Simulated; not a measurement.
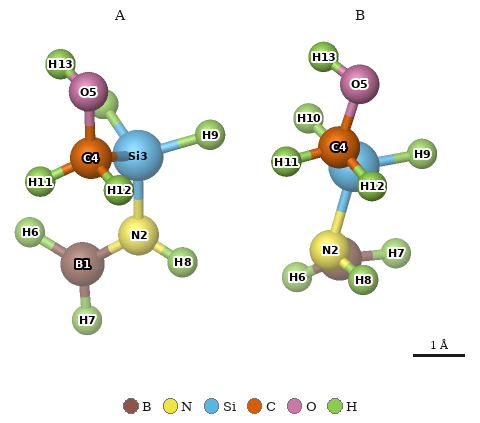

Two geometries of CH8BNOSi (coarse preliminary run), drawn at one scale. One is the start of a relaxation, the other its converged end. The picture is a ball-and-stick view, seen from a free direction.

Method: RKS PBE-D4/def2-SVP. Set-up: force threshold 0.03 eV/Å; at most 200 steps.

### Which one is relaxed?

Structure A is the relaxed one. The start comes from a force field. Over 29 accepted moves (31 points after the start) the energy falls by 1.611 eV. Largest force component: 3.2 eV/Å at the start, 0.012 eV/Å at the end. The line search rejected the trial steps at points 16, 29 of the run, counted from 0. The forces were under the threshold at step 25 (counted from 0), but the run went on from there. H7 moves most after the best rigid fit: 1.94 Å. By element the largest moves are H 1.94 Å, N 1.10 Å, O 0.64 Å, Si 0.52 Å, B 0.51 Å, C 0.31 Å. Among the contacts that change: Si3–H9 1.420 → 1.503 Å, C4–O5 1.362 → 1.428 Å, B1–N2 1.474 → 1.408 Å, C4–H12 1.151 → 1.111 Å. Among the angles between lasting bonds that change: B1–N2–Si3 106.8° → 124.9°, Si3–N2–H8 105.2° → 117.2°, B1–N2–H8 109.0° → 117.8°. Cost: 38 s on 4 threads of AMD EPYC 7B13, with other jobs on the host.
